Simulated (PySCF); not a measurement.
The calculation's input:

```
import pyscf.grad
from pyscf import gto, dft

molecule = gto.M(
    atom='''
B      0.104108    -0.105034     0.228218
Cl    -0.855281    -0.408654    -1.683411
Si    -1.783643    -0.678201     0.295492
H      0.986308    -0.931715     0.287974
H      0.377916     1.073115     0.274903
''',
    max_memory=3720,
    verbose=3,
    basis='def2-tzvpd',
    charge=0,
    spin=0,
)

myscf = dft.RKS(molecule)
myscf.xc = 'pbe0'
myscf = myscf.density_fit(auxbasis='def2-universal-jkfit')
myscf.conv_tol = 1e-09
myscf.max_cycle = 100
myscf.grids.level = 3
myscf.kernel()
if not myscf.converged:
    myscf = myscf.newton().run(myscf.mo_coeff, myscf.mo_occ)

energy = myscf.e_tot
print('E = %.10f Eh' % energy)
grad = myscf.Gradients().kernel()
myscf.analyze()
```

Command:

```sh
OMP_NUM_THREADS=2 python job.py
```

Geometry: PBE0-D3(BJ)/def2-SVP.

The calculation used Gaussian-basis quantum chemistry of an isolated molecule with PySCF, energy and nuclear gradient, functional PBE0 (PySCF 2.14.0).

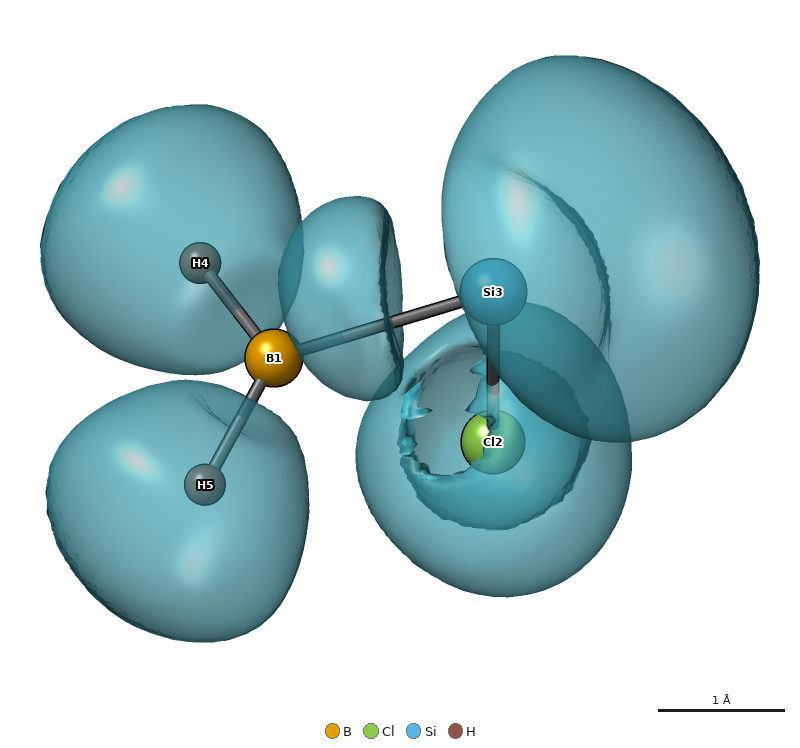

BClH2Si. Isosurface of the ELF at 0.8 (cyan), seen at an oblique angle. Core shells and regions of very low density are left out.

Question: Identify the bonds, lone pairs and shells in this picture.

Answer: The ELF exceeds this value in one region between bonded B–Si atoms (shared pairs), two regions around hydrogen nuclei, one lobe on Si, pointing away from the bonds (lone pairs) and one region wrapped around Cl (its lone pairs, merged into a ring or cap).

Values along some short contacts:
Si–B (1.97 Å): the ELF peaks at about 0.95 between the atoms, as expected for localised, covalent bonding. Si–Cl (2.20 Å): the ELF peaks at about 0.85 between the atoms (a polar covalent bond).

Cost: the PySCF run behind this (5 atoms in its input) needed 16 s on 2 threads of Arm Neoverse N1. The host was shared with other jobs.
